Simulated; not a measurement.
# Relaxation around Ni on the Al site in AlN

Ni on the Al site in AlN, a crystal with space group F4̄3m: charge state +1, in a supercell of 54 atoms whose total spin moment was set to 2 μB. The atoms were relaxed with r²SCAN.

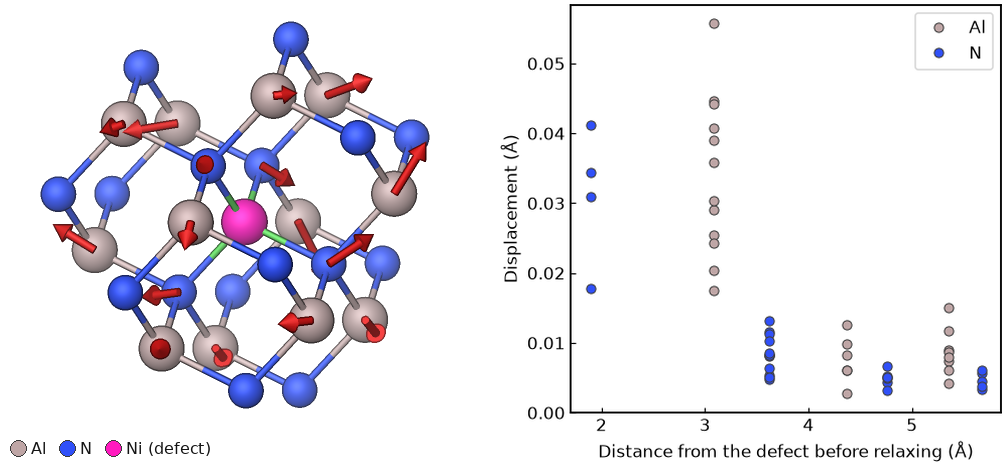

Left: the surroundings of the defect before relaxing, with arrows 27 times as long as the displacements. Right: how far each other atom moves.

The nearest neighbours of the Ni atom are four N. Their distance from it grows from 1.89 to 1.91 Å on average. Most of their motion is sideways. The largest displacement of another atom is 0.06 Å; beyond 4.6 Å, half the shortest distance between a defect and its periodic image, no atom moves by more than 0.02 Å.

Cost of the run (relaxation of atoms, r2SCAN, spin-polarised, Al26NiN27, 54 atoms, charge +1, k-mesh 1×1×1, cutoff 500 eV): 4.6 min of wall time on 4 threads of Arm Neoverse V2, shared host.
